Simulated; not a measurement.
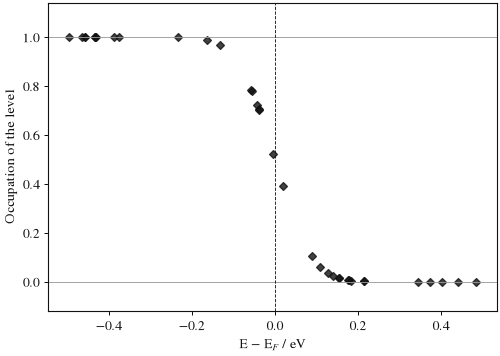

Occupations of the one-electron levels of the k mesh against their energy, from a run on Ir$_{3}$Os, space group Pm-3m (No. 221), 4 atoms in the cell, with the program.

Name the smearing function and its width.

Answer. Gaussian smearing with a width of 0.1 eV. The occupations stay between 0 and 1 and die off fast, as an error function; the slope at the Fermi level is 1/(√π × width).

The run behind this (4 atoms in its input) needed 27 s (wall time) on one thread of Arm Neoverse V2. The host was shared with other jobs. The program was a development build.
